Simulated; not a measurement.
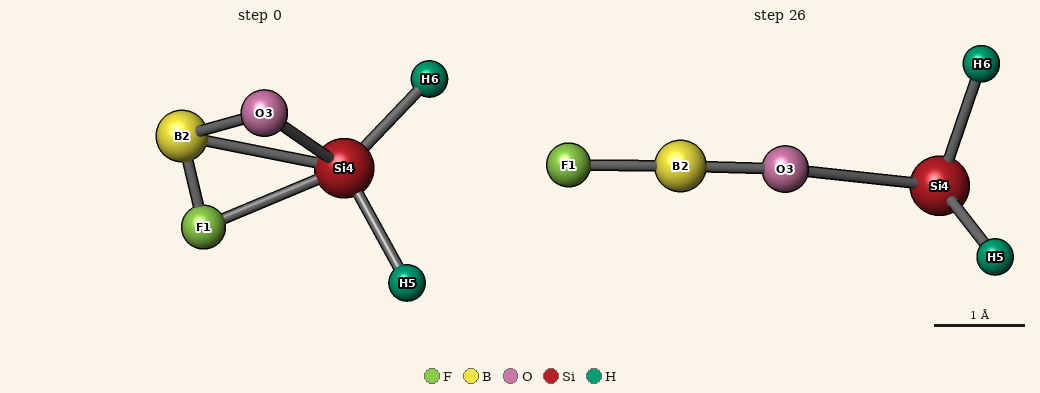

The structure of BSiH$_{2}$OF before (left) and after (right) a relaxation, at one scale.

The picture is a ball-and-stick view, seen at a tilt.

These are results of RKS PBE-D4/def2-SVP, not measurements.

Input file:
```yaml
crystal:
  periodic: [false, false, false]
  atoms:
    - {symbol: F, position_ang: [0.075257, -1.047202, -0.629023]}
    - {symbol: B, position_ang: [0.213935, -1.024101, 0.420834]}
    - {symbol: O, position_ang: [1.026585, 0.043097, 0.508501]}
    - {symbol: Si, position_ang: [-0.387430, 0.579031, -0.373313]}
    - {symbol: H, position_ang: [-0.074560, 1.004323, -1.757506]}
    - {symbol: H, position_ang: [-1.137641, 1.642187, 0.334960]}
basis:
  gaussian: {orbitals: def2-SVP}
hamiltonian: {xc: pbe, dispersion: d4}
relax: {f_tol: 0.03, max_steps: 250}
```

Command:
```bash
dft run in.yaml --threads 2 --pin off --events-out ev --progress --plain --max-ram 4352MiB
```

> Summarise the run.

F1 moves most after the best rigid fit: 2.03 Å. Largest moves by element: F 2.03 Å, O 1.19 Å, Si 1.12 Å, H 0.83 Å, B 0.52 Å. Some distances before and after: F1–Si4 1.710 → 4.500 Å, B2–Si4 1.887 → 3.239 Å, O3–Si4 1.751 → 2.041 Å, F1–B2 1.059 → 1.284 Å. Bonds break, among them: B2–Si4 (1.89 → 3.24 Å), F1–Si4 (1.71 → 4.50 Å). Among the angles between lasting bonds that change: B2–O3–Si4 73.9° → 165.2°, F1–B2–O3 99.3° → 176.4°, O3–Si4–H6 112.8° → 88.4°. Over 26 geometry steps the energy falls by 189.7 kcal/mol. Largest force component: 36 eV/Å at the start, 0.013 eV/Å at the end.

Time and hardware: the run behind this (6 atoms in its input) took 46 s (wall time) on 2 threads of Intel Xeon Platinum 8175M. The host was shared, and the program was a development build.
